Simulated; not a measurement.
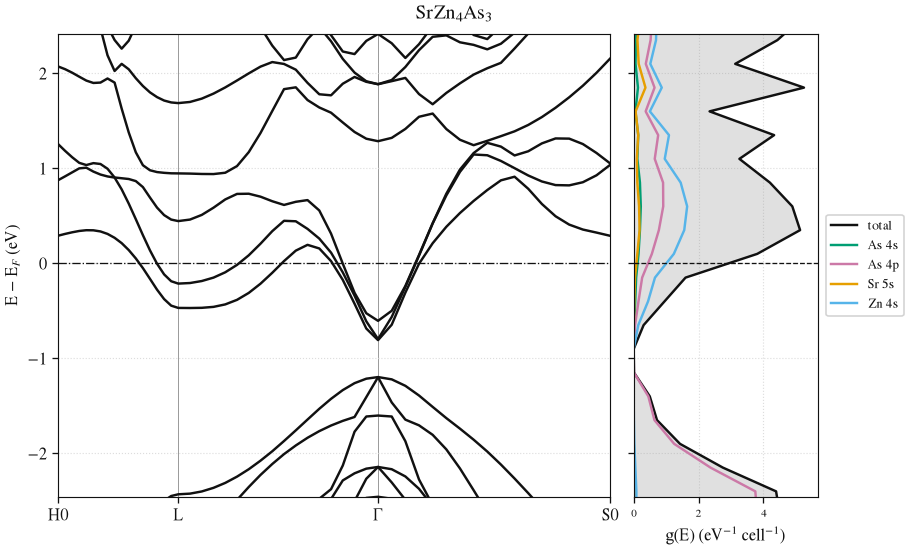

Source: calculation with the program.

Band structure and density of states. Energies are counted from the Fermi level. The partial curves are projected on Löwdin-orthogonalised atomic shells; they sum to less than the total at higher energies, where shells without a projector contribute.

This input was run:

```
crystal:
  lattice:
    - [2.145041, 3.715313, 0.0]
    - [-2.145041, 3.715313, 0.0]
    - [0.0, -2.476876, 11.27037]
  atoms:
    - { symbol: Sr, position: [0.5, 0.5, 0.5] }
    - { symbol: Zn, position: [0.09206, 0.09206, 0.27618] }
    - { symbol: Zn, position: [0.90794, 0.90794, 0.72382] }
    - { symbol: Zn, position: [0.3006, 0.3006, 0.9018] }
    - { symbol: Zn, position: [0.6994, 0.6994, 0.0982] }
    - { symbol: As, position: [0.22599, 0.22599, 0.67797] }
    - { symbol: As, position: [0.77401, 0.77401, 0.32203] }
    - { symbol: As, position: [0.0, 0.0, 0.0] }
  symmetry: { tolerance: 0.0003 }
kpoints:
  mp_grid: { grid: [9, 9, 3], shift: [0, 0, 0] }
  band_path:
    path:
      - [0.3252836, -0.3494328, 0.1747164]
      - [0.5, 0.0, 0.0]
      - [0.0, 0.0, 0.0]
      - [0.3373582, -0.3373582, 0.0]
    npoints: 17
magnetization:
  spin_polarized: false
scf:
  occupations: { method: fermi_dirac }
  lower_state_search: "off"
  max_iter: 200
hamiltonian:
  pseudopotentials: { kind: paw }
  xc: r2scan
basis:
  ecutwfc: 500
  fft_grid_basis: typed
output:
  forces: true
  stress: true
  eigenvalues: true
  bader: true
  populations: true
  elf: true
  write_potential: true
  volumetric_format: npy
  dos:
    e_range: [-12, 8]
    de: 0.05
    projected: { site_lists: { As: [As], Sr: [Sr], Zn: [Zn] } }
checkpoint:
  read: saved_state
```

### Metal, semiconductor or insulator?

A metal: 3 bands cross the Fermi level along this path.

### On which lines of the path do bands cross the Fermi level?

Bands cross the Fermi level on every line of the path.

### What is the density of states at the Fermi level?

The density of states at the Fermi level isn't well fixed here: it changes fast, and within 0.3 eV it runs from 1.2 to 4.9 per eV and cell.

### Which levels at Γ lie nearest to the Fermi level?

At Γ the nearest levels lie 0.60 eV below and 1.29 eV above the Fermi level.

The structure was built from a prototype or by substitution, so it need not be a known phase. The atoms aren't at rest in this cell (largest force 0.6 eV/Å), so the relaxed material can differ.

Cost: the run behind this (8 atoms in its input) took 4.1 min of wall time on one thread (processor not recorded). The program was a development build.
